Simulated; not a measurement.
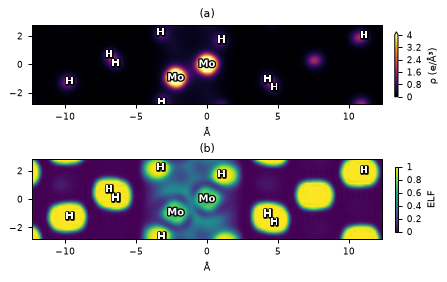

*MoH6. (a) valence pseudo-density; (b) ELF on the (110) plane of the conventional cell.*

Space group P1; a generated structure, not necessarily the stable one; changed on purpose from its base cell (volume × 0.97, shape and atoms relaxed); computed without spin polarisation.

All numbers below come from an electronic-structure code, DFT PBE, scalar-relativistic, plane waves, PAW.

Input

```
crystal:
  lattice:
    - [2.8138492887, -0.0016036297, -0.0001412293]
    - [-1.3399378199, 2.4749977696, 0.0003916234]
    - [-0.8305776029, -0.6585515247, 24.4264446422]
  atoms:
    - { symbol: H, position: [0.0263613849, 0.9220122748, 0.9137757428] }
    - { symbol: H, position: [0.9878587808, 0.0796378839, 0.0875436853] }
    - { symbol: H, position: [0.4202888643, 0.7184145801, 0.6421894067] }
    - { symbol: H, position: [0.1780992976, 0.5556825609, 0.624051652] }
    - { symbol: H, position: [0.6193156788, 0.3883367831, 0.7782043033] }
    - { symbol: H, position: [0.7463130718, 0.2741049668, 0.7598845058] }
    - { symbol: H, position: [0.1136750596, 0.1469066052, 0.488989211] }
    - { symbol: H, position: [0.9463992981, 0.9234302174, 0.5071213094] }
    - { symbol: H, position: [0.3360828705, 0.5627541003, 0.2238641965] }
    - { symbol: H, position: [0.2142524556, 0.6824441279, 0.2421867615] }
    - { symbol: H, position: [0.5875214098, 0.2731294998, 0.3562229248] }
    - { symbol: H, position: [0.8096122288, 0.4714983918, 0.3746467776] }
    - { symbol: Mo, position: [0.3930412736, 0.5840919529, 0.9557683966] }
    - { symbol: Mo, position: [0.6211783259, 0.417556055, 0.0455511263] }
basis:
  ecutwfc: 420
kpoints:
  mp_grid: { grid: [12, 12, 2] }
hamiltonian:
  xc: pbe
scf:
  occupations: { method: gaussian, width: 0.1 }
output:
  forces: true
  stress: true
  eigenvalues: true
  write_density: true
  write_potential: true
  elf: true
  volumetric_format: npy
relax:
  adjacent_minimum: "off"
  f_tol: 0.01
  max_steps: 30
  cell: { stress_tol: 0.1, fix: [volume] }
```

Launched as:

```sh
dft run input.yaml --threads 1 --pin off --max-ram 2560MiB --backend cpu --events-out ev --progress --plain --runs-dir out
```

Below, planes, directions and counts refer to the conventional cell (a = 2.84 Å, b = 2.84 Å, c = 24.01 Å, α = 90.60°, β = 91.80°, γ = 118.60°).

The fields are those of the relaxed geometry.

Question: Describe what can be read from this map.

Answer: The section cuts through H and Mo sites.
Atoms just off the plane (H, 0.3 Å away) can leave unmarked features too.
H–H (0.75 Å): the density is about 1.8 e/Å³ at the midpoint; the ELF is about 1 at the midpoint.
Mo–Mo (2.40 Å): ρ is about 0.76 e/Å³ halfway; the ELF is about 0.40 at the midpoint.
Mo–H (2.00 Å): the density is about 0.61 e/Å³ at the midpoint; the ELF climbs to about 1 towards the hydrogen.
The density dies away to nearly zero in the voids.
The features right at Mo lie inside the PAW spheres, where the map follows smoothed inner orbitals and isn't to be read closely.

The PBE fixed-volume relaxation behind this (14 atoms in its input) needed 6.9 min of wall time on one thread of Intel Xeon at 2.7 GHz, with a peak memory of 0.93 GiB. The host was shared with other jobs. The program was a development build.
